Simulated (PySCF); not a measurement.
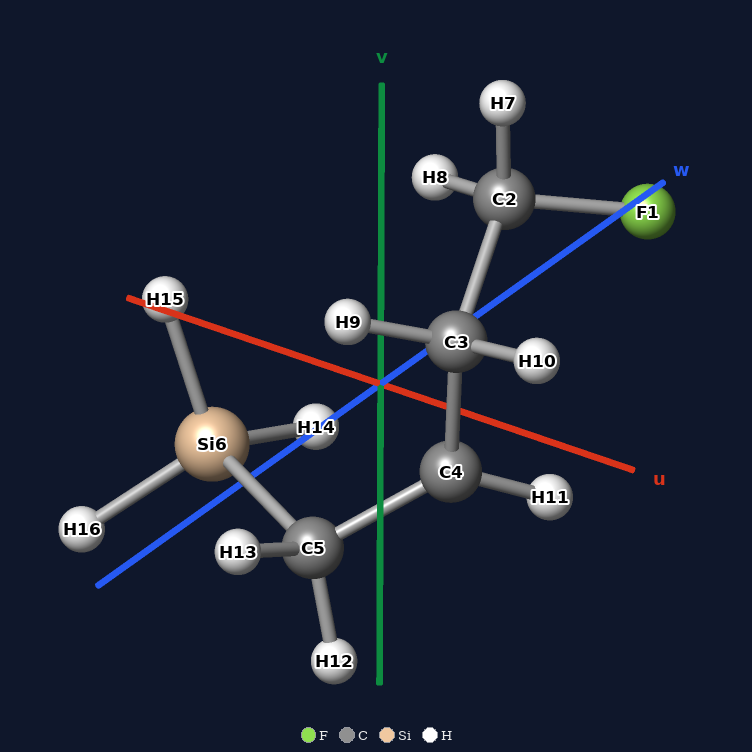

The lines u, v and w are the principal axes of the g tensor. Charge 0, doublet. Computed geometry: GFN2-xTB optimisation. No frequency run is at hand to confirm it as a minimum. Method: UKS B3LYP, pcH-1 on C F H Si, non-relativistic, mean-field spin-orbit, GIAO (PySCF 2.14.0).

> Along which axis does g lie farthest from the free-electron value?

Along u: the shift is 699 ppm.

Give the principal values and shifts.

```tsv
axis	g	shift (ppm)
u	2.00302	699
v	2.00200	−319
w	2.00264	318
```

The geometry is semi-empirical. Around Si such bond lengths and angles can be off by a tenth of an ångström or more and by several degrees, and values that hang on the shape move with them.

Run time: the PySCF run behind this (16 atoms in its input) needed 68 s of wall time on one thread of Arm Neoverse V1, with a peak memory of 0.96 GiB. The host was shared with other jobs, which can slow a run.
